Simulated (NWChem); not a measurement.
**Energy and gradient calculation, with input and output: C3H9AlO**

- system: C3H9AlO
- method: HF/STO-3G, RHF (NWChem 7.3.0)

The geometry comes from this level: PBE0-D4/def2-TZVP.

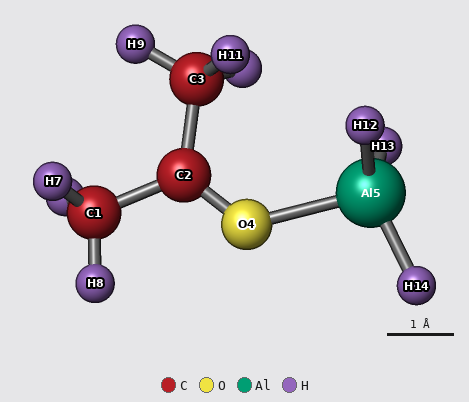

*The input geometry (ball-and-stick view, seen at a tilt; atoms are numbered from 1 in the order of the input). Sticks mark near contacts.*

## Results in brief

| quantity | value |
| --- | --- |
| outcome | converged |
| total energy | −430.288864 hartree |
| basis functions | 38 |
| largest force | 2.619 eV/Å |
| HOMO | −7.67 eV |
| LUMO | 5.60 eV |
| dipole moment | 6.00 D |
| hardware | 1 thread of AMD EPYC (Zen 5), 16 GiB of memory available, shared host |
| wall time | 4.8 s |
| peak memory | 0.099 GiB |

## Input
```python
from ase import Atoms
from ase.calculators.nwchem import NWChem

mol = Atoms(['C', 'C', 'C', 'O', 'Al', 'H', 'H', 'H', 'H', 'H', 'H', 'H', 'H', 'H'], positions=[
    [-1.639700, 1.002600, 0.764000],
    [-0.454200, 0.282400, 0.233800],
    [0.746000, 0.114900, 1.089300],
    [-0.482700, -0.165700, -0.911100],
    [0.926400, -1.141800, -1.851900],
    [-1.344600, 2.017500, 1.048400],
    [-1.980700, 0.512400, 1.680900],
    [-2.440800, 1.034000, 0.029100],
    [0.630600, 0.564400, 2.073200],
    [1.606500, 0.543400, 0.563400],
    [0.961700, -0.956100, 1.173800],
    [1.101900, -2.375200, -0.832500],
    [2.097900, -0.041400, -1.761400],
    [0.258800, -1.420900, -3.270300],
])

calc = NWChem(
    label='calc',
    theory='scf',
    memory='2200 mb',
    basis='STO-3G',
    basispar='spherical bse',
    scf={'nopen': '0', 'rhf': None, 'thresh': '1e-08', 'maxiter': '80'},
)
mol.calc = calc

forces = mol.get_forces()
print(f"energy = {mol.get_potential_energy():.6f} eV")
print("forces (eV/A):")
for s, f in zip(mol.symbols, forces):
    print(f"{s:2s} {f[0]:10.5f} {f[1]:10.5f} {f[2]:10.5f}")
print("dipole (e A):", mol.get_dipole_moment().round(4))
```

## File calc.nwi
```
title "calc"

permanent_dir calc

scratch_dir calc

start calc

geometry units angstrom nocenter noautosym noautoz
  C  -1.6396999999999999e+00 1.0025999999999999e+00 7.6400000000000001e-01
  C  -4.5419999999999999e-01 2.8239999999999998e-01 2.3380000000000001e-01
  C  7.4600000000000000e-01 1.1490000000000000e-01 1.0892999999999999e+00
  O  -4.8270000000000002e-01 -1.6569999999999999e-01 -9.1110000000000002e-01
  Al 9.2640000000000000e-01 -1.1417999999999999e+00 -1.8519000000000001e+00
  H  -1.3446000000000000e+00 2.0175000000000001e+00 1.0484000000000000e+00
  H  -1.9806999999999999e+00 5.1239999999999997e-01 1.6809000000000001e+00
  H  -2.4407999999999999e+00 1.0340000000000000e+00 2.9100000000000001e-02
  H  6.3060000000000005e-01 5.6440000000000001e-01 2.0731999999999999e+00
  H  1.6065000000000000e+00 5.4339999999999999e-01 5.6340000000000001e-01
  H  9.6170000000000000e-01 -9.5609999999999995e-01 1.1738000000000000e+00
  H  1.1019000000000001e+00 -2.3752000000000000e+00 -8.3250000000000002e-01
  H  2.0979000000000001e+00 -4.1399999999999999e-02 -1.7614000000000001e+00
  H  2.5879999999999997e-01 -1.4209000000000001e+00 -3.2703000000000002e+00
end

memory 2200 mb

basis spherical bse noprint
   * library STO-3G
end

scf
  nopen 0
  rhf
  thresh 1e-08
  maxiter 80
end

task scf gradient
```

Launch command:
```bash
export ASE_NWCHEM_COMMAND="nwchem PREFIX.nwi > PREFIX.nwo"
python run.py
```

## Log
```
energy = -11708.756385 eV
forces (eV/A):
C    -1.43853    1.18404    1.33373
C    -0.12552   -0.47560   -1.29548
C     2.07138   -0.49915    0.96992
O     0.47679   -0.70397   -1.24683
Al    0.87633   -0.42871   -0.13776
H    -0.16028   -0.21098   -0.21613
H    -0.04417    0.05482   -0.33404
H     0.08670    0.01085    0.12552
H     0.01825   -0.09554   -0.22122
H    -0.22734    0.05667    0.36289
H    -0.10686    0.33507    0.24672
H    -0.39842    1.99764   -1.64684
H    -1.97862   -1.70696   -0.17376
H     0.95028    0.48188    2.23331
dipole (e A): [-0.5058  0.6046  0.9683]
```

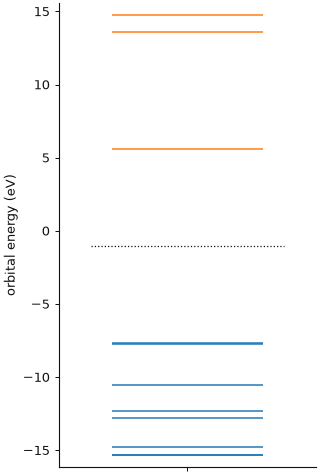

*Orbital energies near the frontier; the dotted line parts filled from empty levels, and levels within 0.02 eV of each other stand side by side.*

Highest filled −7.67 eV, lowest empty 5.60 eV, 13.27 eV apart.

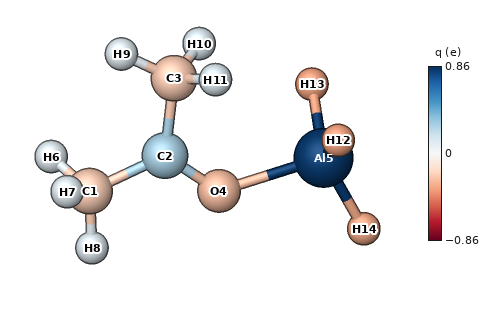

*Mulliken charges, as the colour of each atom (ball-and-stick view, seen at a tilt; atoms are numbered from 1 in the order of the input).*

By element: C −0.22 to +0.28, O −0.26, Al +0.82 and H −0.34 to +0.11 e.
